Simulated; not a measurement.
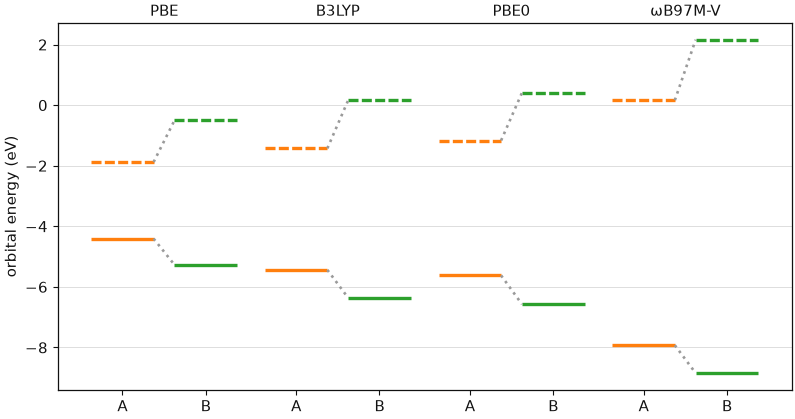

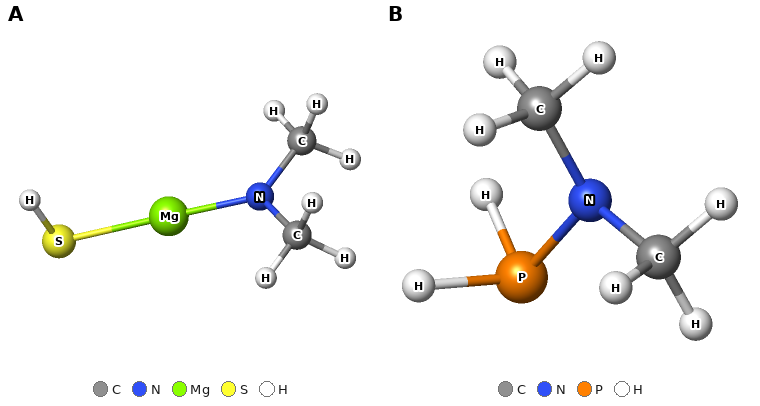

One change: A, C₂H₇MgNS (SMILES C[N](C)[Mg][SH]), becomes B, C₂H₈NP (SMILES CN(C)P). MgHS (bound through Mg) on N is replaced by PH₂. HOMO (solid) and LUMO (dashed) computed in def2-TZVPP at PBE0-D4/def2-TZVP geometries, both minima by their frequencies, gas phase. Empty levels above zero depend strongly on the basis.

What does the change do to HOMO and LUMO?

Answer. PBE: the HOMO falls by 0.86 eV, the LUMO rises by 1.37 eV, and the separation goes from 2.53 to 4.77 eV. B3LYP: the HOMO falls by 0.93 eV, the LUMO rises by 1.59 eV, and the separation goes from 4.01 to 6.53 eV. PBE0: the HOMO falls by 0.95 eV, the LUMO rises by 1.58 eV, and the separation goes from 4.45 to 6.98 eV. ωB97M-V: the HOMO falls by 0.92 eV, the LUMO rises by 2.00 eV, and the separation goes from 8.09 to 11.01 eV.

Do the functionals agree on the effect?

Answer. They agree on the direction for both levels; the HOMO shift lies between −0.95 and −0.86 eV and the LUMO shift between 1.37 and 2.00 eV, while the separations themselves differ by up to 6.2 eV between functionals.

Note: one conformer of each flexible molecule.
